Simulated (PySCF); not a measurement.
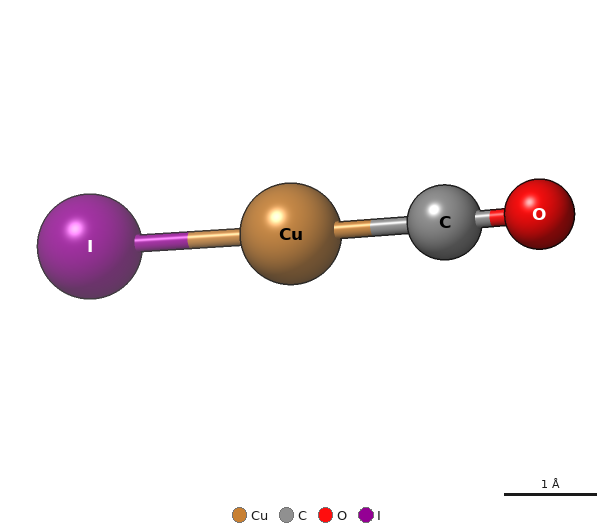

Atoms fade into the background with distance from the viewer. The species is neutral and a spin singlet. The computed structure is the end point of a PBE0-D3(BJ)/def2-SVP optimisation. No frequency run is at hand to confirm it as a minimum. Masses are those of the most abundant isotopes; constants are for the rigid equilibrium geometry.

> Classify the rotor and give the rotational constants (GHz).

A linear rotor (C∞v) with B = 0.773 GHz.

Cost: the PBE0-D3(BJ)/def2-SVP geometry optimisation behind this (4 atoms in its input) took 19 s (wall time) on one thread (processor not recorded).
